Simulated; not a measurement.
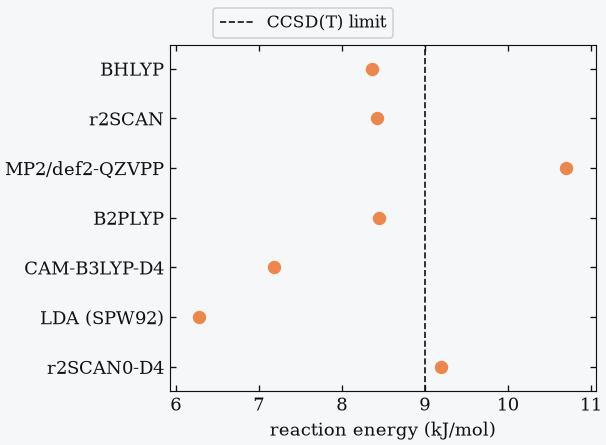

Electronic reaction energy of AlSiNH₆ ([AlH2][NH][SiH3]) + GeSi₂H₈ ([SiH3][SiH2][GeH3]) → AlGeSiNH₈ ([AlH2][NH][SiH2][GeH3]) + Si₂H₆ ([SiH3][SiH3]) (SMILES in brackets) at several levels (functionals in def2-TZVPP unless a basis is named), isolated molecules at PBE0-D4 triple-zeta geometries, minima by their frequencies, no zero-point or thermal terms. The line is frozen-core CCSD(T) at the basis limit (MP2 extrapolated from triple and quadruple zeta, plus CCSD(T) less MP2 in a smaller set). B2PLYP holds a correlation term that converges slowly with the basis, so part of the distance to the limit is basis error. No dispersion term is added to BHLYP, r2SCAN and B2PLYP. The distance of MP2/def2-QZVPP to the limit includes basis error.

> What range do the values span, the line included?

From 6.3 kJ/mol (LDA (SPW92)) to 10.7 kJ/mol (MP2/def2-QZVPP).

> Give the values.

```tsv
level	kJ/mol	less CCSD(T) limit
BHLYP	8.4	−0.6
r2SCAN	8.4	−0.6
MP2/def2-QZVPP	10.7	1.7
B2PLYP	8.4	−0.6
CAM-B3LYP-D4	7.2	−1.8
LDA (SPW92)	6.3	−2.7
r2SCAN0-D4	9.2	0.2
CCSD(T) limit	9.0	0.0
```

Caveats: no scalar relativity up to krypton; outer-core shells are correlated without core-valence functions, which makes the correlated values less sure; one conformer of each flexible molecule.
